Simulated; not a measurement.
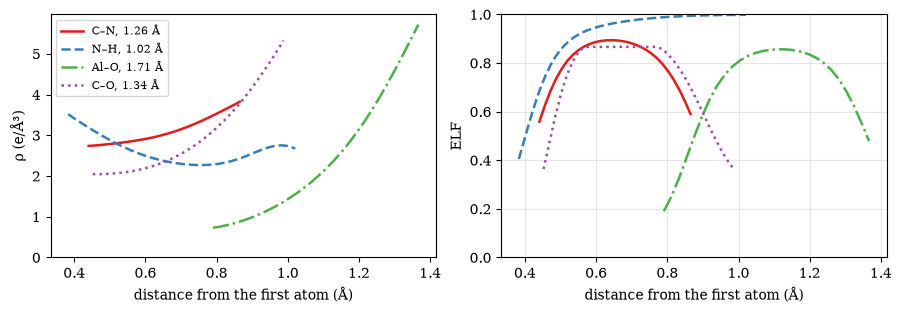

*CH4AlNO (SMILES N=C[O][AlH2]). Total electron density and ELF along straight lines between neighbouring atoms. The curves leave out the atomic cores.*

Geometry: PBE0-D4/def2-TZVP.

Method: RKS PBE0-D4/def2-TZVPP.

```xyz
8

N    -0.0563    1.9265   -0.0674
C     0.6345    1.0388    0.4967
O     0.3629   -0.2650    0.6427
Al   -0.3201   -1.5184   -0.2959
H    -0.9202    1.5462   -0.4557
H     1.5810    1.3168    0.9638
H    -0.4962   -2.8865    0.4587
H    -0.6934   -1.2156   -1.7987
```

Question: Compare the contacts.

Answer: C–N (1.26 Å): the density is about 3 e/Å³ at the midpoint; the ELF peaks at about 0.90 between the atoms; a multiple bond.
N–H (1.02 Å): ρ at the midpoint is about 2.8 e/Å³; the ELF climbs to about 1 towards the hydrogen, as it does in any bond to H: an ordinary covalent bond to hydrogen.
Al–O (1.71 Å): ρ is about 0.85 e/Å³ halfway; the ELF peaks at about 0.85 in the valence shell of O, 0.6 Å from its nucleus, and is about 0.40 at the midpoint.
C–O (1.34 Å): ρ at the midpoint is about 2.4 e/Å³, with its minimum of 2 e/Å³ about 0.5 Å from C; the ELF peaks at about 0.85 between the atoms: a shared but strongly polarised pair.

Run time: the PBE0-D4/def2-TZVPP single point behind this (8 atoms in its input) took 2.8 s (wall time) on 2 threads of Arm Neoverse V1. Launch command: `dft run in.yaml --threads 2 --pin off --events-out ev --progress --plain --max-ram 4352MiB`. The host was shared, and the program was a development build.
